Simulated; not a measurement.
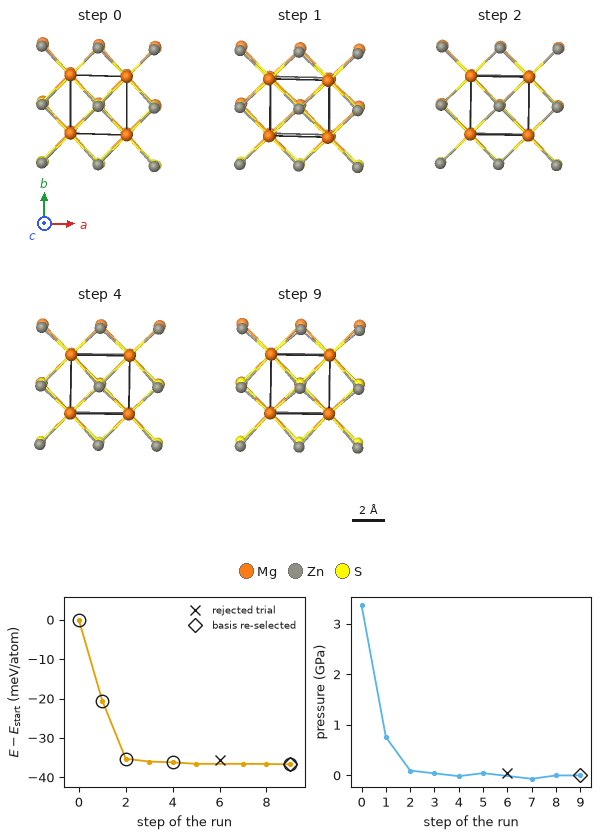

Frames of a relaxation of crystalline Mg₃ZnS₄ (a generated structure, set up in P1) (coarse preliminary run), marked on the history of the run. The picture is a ball-and-stick view of the cell of the calculation, seen along the c axis.

Level of theory: DFT PBE, scalar-relativistic, plane waves, PAW.

Input
```yaml
crystal:
  lattice:
    - [3.554552412, -0.0574469105, 0.0068375607]
    - [-0.0574469105, 3.6899104396, 0.0271758158]
    - [0.0193320167, 0.0768349048, 10.4511068297]
  atoms:
    - { symbol: Mg, position: [-0.0017530948, 0.029071024, 0.7534557369] }
    - { symbol: Mg, position: [-0.0009256038, -0.0012856473, 0.2479691677] }
    - { symbol: Mg, position: [0.5060705564, 0.5260487877, 0.5034006662] }
    - { symbol: Zn, position: [0.4886931604, 0.475830203, 0.0114029395] }
    - { symbol: S, position: [0.0006217999, -0.0097538065, -0.0042276407] }
    - { symbol: S, position: [0.5251698184, 0.4955204384, 0.2447591] }
    - { symbol: S, position: [0.000467508, -0.0231180949, 0.4990063995] }
    - { symbol: S, position: [0.4816558555, 0.5076870956, 0.7442336309] }
basis:
  ecutwfc: 420
kpoints:
  mp_grid: { grid: [4, 4, 2] }
hamiltonian:
  xc: pbe
scf:
  occupations: { method: gaussian, width: 0.1 }
  lower_state_search: "off"
output:
  forces: true
  stress: true
  eigenvalues: true
relax:
  adjacent_minimum: "off"
  f_tol: 0.025
  max_steps: 60
  cell: { stress_tol: 0.25 }
```

Run as
```bash
dft run input.yaml --threads 4 --pin off --max-ram 8192MiB --backend cpu --events-out ev --progress --plain --runs-dir out
```

Question: Describe the path.

Answer: The energy falls by 36.7 meV per atom in 7 accepted moves (9 points after the start). Largest force component: 0.86 eV/Å at the start, 0.0013 eV/Å at the end. The pressure goes from 3.37 to 0.00 GPa. The line search rejected the trial step at point 6 of the run, counted from 0. The SCF was repeated once at an unchanged geometry on a basis and grid sized afresh for the cell, which shifted the energy by 0.1 meV per atom at most. The atom that moves furthest relative to the cell is Zn4 (0.20 Å along [1 −3 −1]). By element the largest moves are Zn 0.20 Å, S 0.12 Å, Mg 0.08 Å. The volume changes by +3.6 %, with a 3.555 → 3.709 Å (+4.3 %), b 3.690 → 3.712 Å (+0.6 %), c 10.451 → 10.316 Å (−1.3 %), α 89.2° → 90.0°, β 89.8° → 90.0°, γ 91.8° → 90.0°. Some distances before and after: Zn4–S5 2.591 → 2.842 Å, Mg3–S7 2.381 → 2.626 Å, Zn4–S8 2.793 → 2.551 Å, Zn4–S5 (another image) 2.616 → 2.840 Å. Among the angles between lasting bonds that change: S5–Zn4–S5 89.2° → 99.9°, Zn4–S5–Zn4 89.2° → 99.9°, S5–Zn4–S6 93.9° → 85.2°. The space group (tolerance 0.01 Å) goes from P1 (No. 1) to Pmm2 (No. 25). Energy changes below include the shifts from bases selected anew. From step 0 to 1: S8 moves most (0.11 Å), volume +2.6 %, energy −20.5 meV per atom. From step 1 to 2: Mg3 moves most (0.11 Å), volume +0.1 %, energy −14.8 meV per atom. From step 2 to 4: Zn4 moves most (0.10 Å), volume +0.4 %, energy −0.9 meV per atom. From step 4 to 9: Zn4 moves most (0.11 Å), volume +0.5 %, energy −0.5 meV per atom.

The PBE cell relaxation behind this (8 atoms in its input) took 15 s on 4 threads of Intel Xeon 6975P-C (Granite Rapids), with a peak memory of 0.52 GiB. The host was shared, and the program was a development build.
